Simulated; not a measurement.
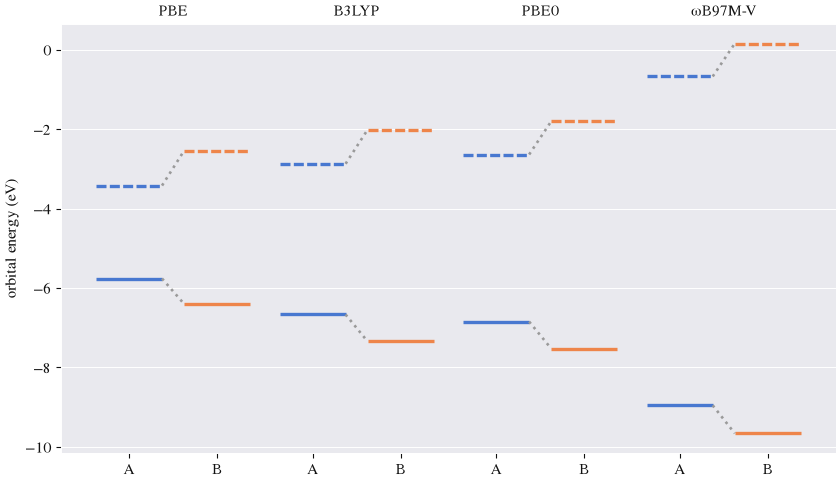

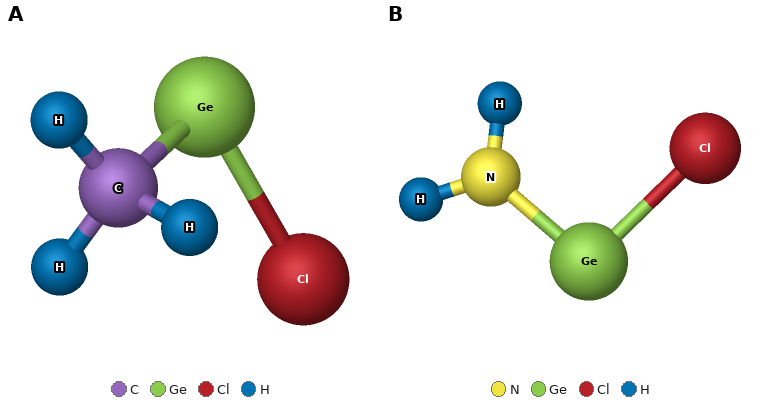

One change: A, CH₃ClGe (SMILES [CH3][Ge][Cl]), becomes B, GeNH₂Cl (SMILES [NH2][Ge][Cl]). CH₃ on Ge is replaced by NH₂. HOMO (solid) and LUMO (dashed) computed in def2-TZVPP at PBE0-D4/def2-TZVP geometries, both minima by their frequencies, gas phase. Empty levels above zero depend strongly on the basis.

What does the change do to HOMO and LUMO?

Answer. PBE: the HOMO falls by 0.64 eV, the LUMO rises by 0.88 eV, and the separation goes from 2.34 to 3.86 eV. B3LYP: the HOMO falls by 0.68 eV, the LUMO rises by 0.86 eV, and the separation goes from 3.79 to 5.33 eV. PBE0: the HOMO falls by 0.68 eV, the LUMO rises by 0.84 eV, and the separation goes from 4.21 to 5.72 eV. ωB97M-V: the HOMO falls by 0.71 eV, the LUMO rises by 0.83 eV, and the separation goes from 8.28 to 9.81 eV.

Do the functionals agree on the effect?

Answer. They agree on the direction for both levels; the HOMO shift lies between −0.71 and −0.64 eV and the LUMO shift between 0.83 and 0.88 eV, while the separations themselves differ by up to 6.0 eV between functionals.
